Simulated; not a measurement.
# Where in k electrons pass: Σ5(310) grain boundary in bcc Ta with Re (substitutional)

Electrons pass Σ5(310) grain boundary in bcc Ta with Re (substitutional) along the stacking direction (PBE). Each point is one wave vector in the plane, which is kept on the way through; one spin is counted, at the Fermi level. The mesh has 20 × 20 points. Spin–orbit coupling is left out. The cell repeats in the plane, so there is one such atom to every 17 Å².

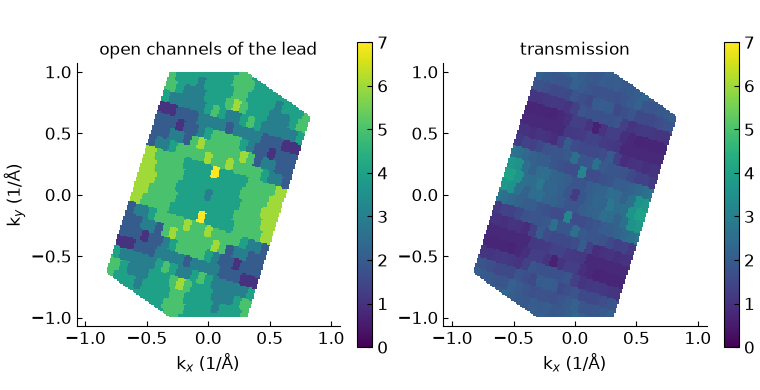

Averaged over the zone the lead offers 3.87 channels a cell and 1.7 pass, 43 %.

Unless a measurement is named, the values are calculated.

The run (SCF and transmission, PBE, Ta41Re, 42 atoms, k-mesh 8×8×1, cutoff 420 eV) took 16 min on 4 threads of Arm Neoverse V2, shared host.
